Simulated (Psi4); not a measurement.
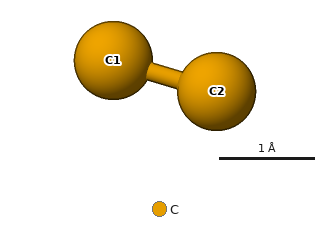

**Figure 1.** The structure as given in the input (ball-and-stick view, seen at an oblique angle; atoms are numbered from 1 in the order of the input).

Single-point calculation, with input and output: C2

C2, SMILES [C]#[C], computed with TPSS/jun-cc-pVDZ, RKS (Psi4 1.11).

The geometry comes from this level: GFN2-xTB.

### The input (calc.in)
```
memory 1600 MB

molecule m {
  0 1
  C      0.000000     0.000000     0.000000
  C      0.000000     0.000000     1.160760
  symmetry c1
}

set {
  basis                jun-cc-pVDZ
  puream               true
  scf_type             pk
  dft_radial_points    99
  dft_spherical_points 590
}

e_tot, wfn = energy('tpss', return_wfn=True)
```

Run on 1 thread of AMD EPYC (Zen 5), 16 GiB of memory available, shared host.

Launch command:
```bash
psi4 calc.in calc.out -n 1
```

### Output
```
Psi4 1.11 release

   => Loading Basis Set <=

    Name: JUN-CC-PVDZ
    Role: ORBITAL
    Keyword: BASIS

         ---------------------------------------------------------
                                   SCF
                              RKS Reference
                        1 Threads,   1525 MiB Core
         ---------------------------------------------------------

  ==> Geometry <==

    Molecular point group: c1
    Full point group: D_inf_h

    Geometry (in Angstrom), charge = 0, multiplicity = 1:

       Center              X                  Y                   Z               Mass
    ------------   -----------------  -----------------  -----------------  -----------------
         C            0.000000000000     0.000000000000    -0.580380000000    12.000000000000
         C            0.000000000000     0.000000000000     0.580380000000    12.000000000000

  Running in c1 symmetry.

  Rotational constants: A = ************  B =      2.08526  C =      2.08526 [cm^-1]
  Rotational constants: A = ************  B =  62514.54597  C =  62514.54597 [MHz]
  Nuclear repulsion =   16.411988338778041

  Charge       = 0
  Multiplicity = 1
  Electrons    = 12
  Nalpha       = 6
  Nbeta        = 6

  ==> Algorithm <==

  SCF Algorithm Type is PK.
  DIIS enabled.
  MOM disabled.
  Fractional occupation disabled.
  Guess Type is SAD.
  Energy threshold   = 1.00e-06
  Density threshold  = 1.00e-06
  Integral threshold = 1.00e-12

  ==> Primary Basis <==

  Basis Set: JUN-CC-PVDZ
    Blend: JUN-CC-PVDZ
    Number of shells: 16
    Number of basis functions: 36
    Number of Cartesian functions: 38
    Spherical Harmonics?: true
    Max angular momentum: 2

  ==> DFT Potential <==

   => LibXC <=

    Version 7.1.2

   => Composite Functional: TPSS <=

    TPSS Meta-GGA XC Functional

    Deriv               =              1
    GGA                 =           TRUE
    Meta                =           TRUE

    Exchange Hybrid     =          FALSE
    MP2 Hybrid          =          FALSE

   => Exchange Functionals <=

    1.0000   XC_MGGA_X_TPSS

   => Correlation Functionals <=

    1.0000   XC_MGGA_C_TPSS

   => LibXC Density Thresholds  <==

    XC_MGGA_C_TPSS:  1.00E-15
    XC_MGGA_X_TPSS:  1.00E-15

   => Molecular Quadrature <=

    Radial Scheme          =       TREUTLER
    Pruning Scheme         =           NONE
    Nuclear Scheme         =       TREUTLER

    Blocking Scheme        =         OCTREE
    BS radius alpha        =              1
    Pruning alpha          =              1
    Radial Points          =             99
    Spherical Points       =            590
    Total Points           =         115250
    Total Blocks           =            946
    Max Points             =            256
    Max Functions          =             36
    Weights Tolerance      =       1.00E-15

  ==> Integral Setup <==

  Using in-core PK algorithm.
   Calculation information:
      Number of atoms:                   2
      Number of AO shells:              16
      Number of primitives:             48
      Number of atomic orbitals:        38
      Number of basis functions:        36

      Integral cutoff                 1.00e-12
      Number of threads:                 1

  Performing in-core PK
  Using 444222 doubles for integral storage.
  We computed 9316 shell quartets total.
  Whereas there are 9316 unique shell quartets.

  ==> DiskJK: Disk-Based J/K Matrices <==

    J tasked:                  Yes
    K tasked:                   No
    wK tasked:                  No
    Memory [MiB]:              848
    Schwarz Cutoff:          1E-12

  Cached 100.0% of DFT collocation blocks in 0.289 [GiB].

  Minimum eigenvalue in the overlap matrix is 6.9381436565E-04.
  Reciprocal condition number of the overlap matrix is 1.6164274634E-04.
    Using symmetric orthogonalization.

  ==> Pre-Iterations <==

  SCF Guess: Superposition of Atomic Densities via on-the-fly atomic UHF (no occupation information).

   -------------------------
    Irrep   Nso     Nmo
   -------------------------
     A         36      36
   -------------------------
    Total      36      36
   -------------------------

  ==> Iterations <==

                        Total Energy        Delta E     RMS |[F,P]|

   @RKS iter SAD:   -75.48918204741652   -7.54892e+01   0.00000e+00
   @RKS iter   1:   -75.74497625118194   -2.55794e-01   1.30399e-02 ADIIS/DIIS
   @RKS iter   2:   -75.64022746755708    1.04749e-01   1.36663e-02 ADIIS/DIIS
   @RKS iter   3:   -75.89447264088577   -2.54245e-01   1.96336e-03 ADIIS/DIIS
   @RKS iter   4:   -75.89744120060223   -2.96856e-03   3.93199e-04 ADIIS/DIIS
   @RKS iter   5:   -75.89758631098543   -1.45110e-04   3.10639e-05 DIIS
   @RKS iter   6:   -75.89758731450581   -1.00352e-06   1.73370e-06 DIIS
   @RKS iter   7:   -75.89758731735608   -2.85027e-09   5.69152e-08 DIIS
  Energy and wave function converged.

  ==> Post-Iterations <==

   Electrons on quadrature grid:
      Ntotal   =   11.9999999699 ; deviation = -3.014e-08

    Orbital Energies [Eh]
    ---------------------

    Doubly Occupied:

       1A    -10.087221     2A    -10.084219     3A     -0.753758
       4A     -0.369541     5A     -0.306026     6A     -0.306026

    Virtual:

       7A     -0.287590     8A     -0.003170     9A     -0.003170
      10A      0.036353    11A      0.041019    12A      0.055996
      13A      0.055996    14A      0.091609    15A      0.116087
      16A      0.116087    17A      0.195357    18A      0.408497
      19A      0.474471    20A      0.539217    21A      0.539217
      22A      0.630573    23A      0.630573    24A      0.771203
      25A      0.825984    26A      0.953648    27A      0.953648
      28A      1.119736    29A      1.126466    30A      1.126466
      31A      1.370393    32A      1.370394    33A      1.847508
      34A      1.863961    35A      1.863961    36A      2.295945

    Final Occupation by Irrep:
              A
    DOCC [     6 ]
    NA   [     6 ]
    NB   [     6 ]

  @RKS Final Energy:   -75.89758731735608

   => Energetics <=

    Nuclear Repulsion Energy =             16.4119883387780412
    One-Electron Energy =                -133.4739928308572416
    Two-Electron Energy =                  51.8296393593951450
    DFT Exchange-Correlation Energy =     -10.6652221846720394
    Empirical Dispersion Energy =           0.0000000000000000
    VV10 Nonlocal Energy =                  0.0000000000000000
    Total Energy =                        -75.8975873173560842

Computation Completed

Properties will be evaluated at   0.000000,   0.000000,   0.000000 [a0]

Properties computed using the SCF density matrix

 Multipole Moments:

 ------------------------------------------------------------------------------------
     Multipole            Electronic (a.u.)      Nuclear  (a.u.)        Total (a.u.)
 ------------------------------------------------------------------------------------

 L = 1.  Multiply by 2.5417464519 to convert [e a0] to [Debye]
 Dipole X            :         -0.0000000            0.0000000           -0.0000000
 Dipole Y            :         -0.0000000            0.0000000           -0.0000000
 Dipole Z            :         -0.0000000            0.0000000           -0.0000000
 Magnitude           :                                                    0.0000000

 ------------------------------------------------------------------------------------

	total time  =          2 seconds =       0.03 minutes

    Psi4 run time: 0:00:02.59
```

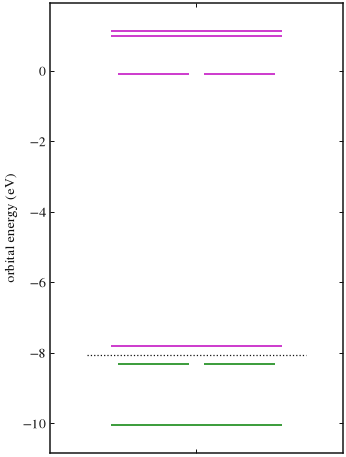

**Figure 2.** Orbital energies near the frontier; the dotted line parts filled from empty levels, and levels within 0.02 eV of each other stand side by side. Highest filled −8.33 eV, lowest empty −7.83 eV, 0.50 eV apart.

### Key numbers

```json
{"quantity": "outcome", "value": "converged"}
{"quantity": "total energy", "value": "−75.897587 hartree"}
{"quantity": "basis functions", "value": "36"}
{"quantity": "HOMO", "value": "−8.33 eV"}
{"quantity": "LUMO", "value": "−7.83 eV"}
{"quantity": "dipole moment", "value": "0.00 D"}
{"quantity": "wall time", "value": "3.3 s"}
{"quantity": "peak memory", "value": "0.53 GiB"}
```
